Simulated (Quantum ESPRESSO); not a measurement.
# The band structure of WO₂

A single layer of WO₂ with a hexagonal cell, 2.5 Å from its lowest to its highest nuclei, a = 2.834 Å in the plane. The plot shows bands calculated in Quantum ESPRESSO with the PBE functional (a plane-wave cutoff of 980 eV). Dots are the computed points. Zero is the top of the valence band.

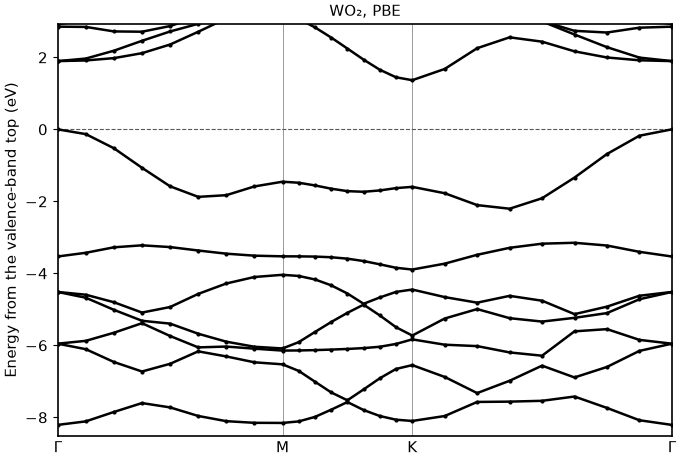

Along this path the valence-band top lies at Γ and the conduction-band bottom at K. The gap between them is 1.37 eV and indirect; the smallest vertical gap is 1.90 eV, at Γ. The uppermost valence band stands alone and spans 2.2 eV. A gap of 0.9 eV parts them from the next set. PBE as a rule gives too small a gap, so the measured one is probably larger. Spin–orbit coupling is left out.

| point | highest filled (eV) | lowest empty (eV) | difference (eV) |
| --- | --- | --- | --- |
| Γ | 0.00 | 1.90 | 1.90 |
| M | −1.45 | 3.18 | 4.64 |
| K | −1.60 | 1.37 | 2.96 |

Some of these levels lie outside the frame of the plot.

Measured cost of this study's runs, whether or not they are used above (Quantum ESPRESSO's pw.x, PBE, WO2, 3 atoms, cutoff 72 Ry), all on 4 MPI ranks of Arm Neoverse V1, shared host:

| run | k-mesh | wall time |
| --- | --- | --- |
| SCF | 12×12×1 | 13 s |
| bands at fixed density | – | 5.8 s |

Each time is that of one step. Some steps read the files of earlier runs, which need not all be listed here.

[This study's Quantum ESPRESSO runs used version 7.5.]
